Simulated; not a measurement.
# Work function of Al(100) under Mg

PBE-D3(BJ) in the unnamed code; the work function is that of the covered face.

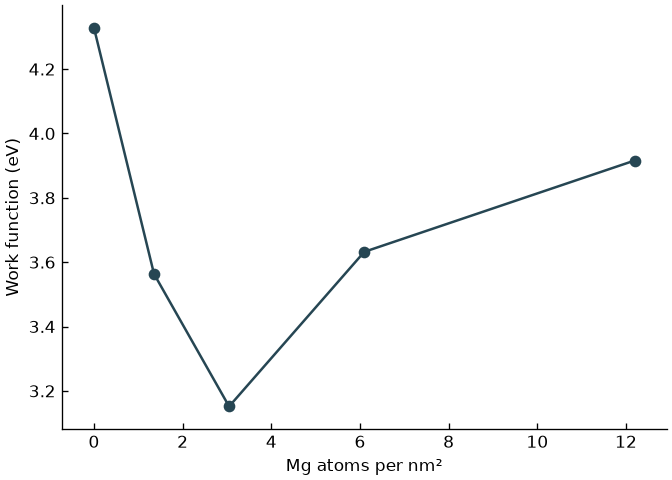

The clean face has 4.33 eV. With Mg the work function falls to 3.15 eV at 3.0 per nm², and then rises again to 3.92 eV. The change per atom is largest for the thinnest layers; as the atoms come closer their dipoles weaken each other. Mg was placed in hollows in every run. Whether layers this dense form on the real surface, or with other sites, isn't tested.

| Mg per nm² | work function (eV) |
| --- | --- |
| 0.00 | 4.33 |
| 1.35 | 3.56 |
| 3.05 | 3.15 |
| 6.10 | 3.63 |
| 12.19 | 3.92 |

Values given without a source come from calculations.

Wall times in the study that this comes from, which may hold more runs than are used here (unnamed code, PBE-D3(BJ), cutoff 420 eV), all on 4 threads of Arm Neoverse N1, shared host:

| run | formula | atoms | k-mesh | wall time |
| --- | --- | --- | --- | --- |
| relaxation of atoms | Al | 4 | 10×10×1 | 12 s |
| relaxation of atoms | MgAl36 | 37 | 4×4×1 | 6.7 min |
| relaxation of atoms and DOS | MgAl16 | 17 | 5×5×1 | 2 min |
| relaxation of atoms and DOS | MgAl8 | 18 | 5×5×1 | 1.9 min |
| relaxation of atoms | MgAl4 | 5 | 10×10×1 | 32 s |
